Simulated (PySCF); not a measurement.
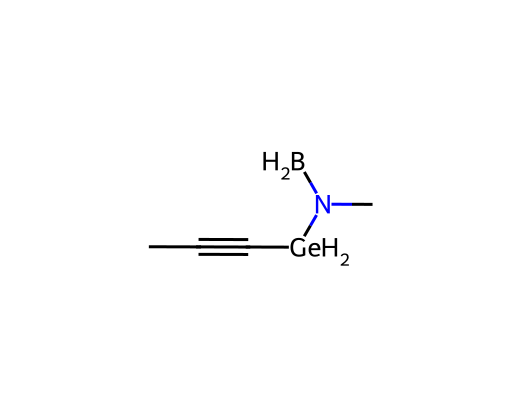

Structural formula above. The computed structure is the end point of a GFN2-xTB optimisation. No frequency run is at hand to confirm it as a minimum.

Describe the 3D structure.

Formula C4H10BGeN. As SMILES it reads `B[N](C)[GeH2][C]#CC`. Among its groups: alkyne, B–H bond. This geometry has C1 symmetry. Coordination: 1 B trigonal planar; 1 N trigonal planar; 2 C tetrahedral; 1 Ge tetrahedral; 2 C linear.

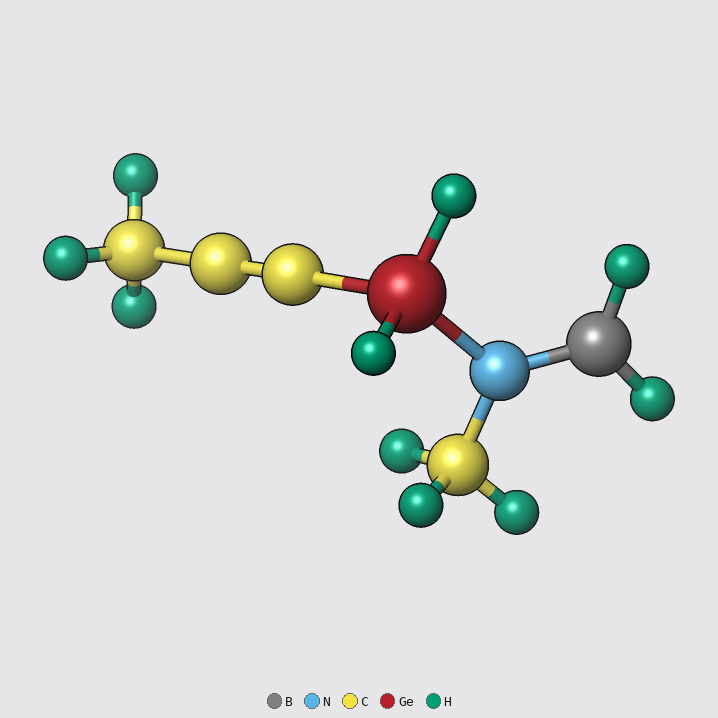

The TDDFT CAM-B3LYP/def2-SVPD run behind this (17 atoms in its input) took 2.6 min of wall time on one thread of AMD EPYC, with a peak memory of 1.1 GiB. The host was shared with other jobs, which can slow a run.
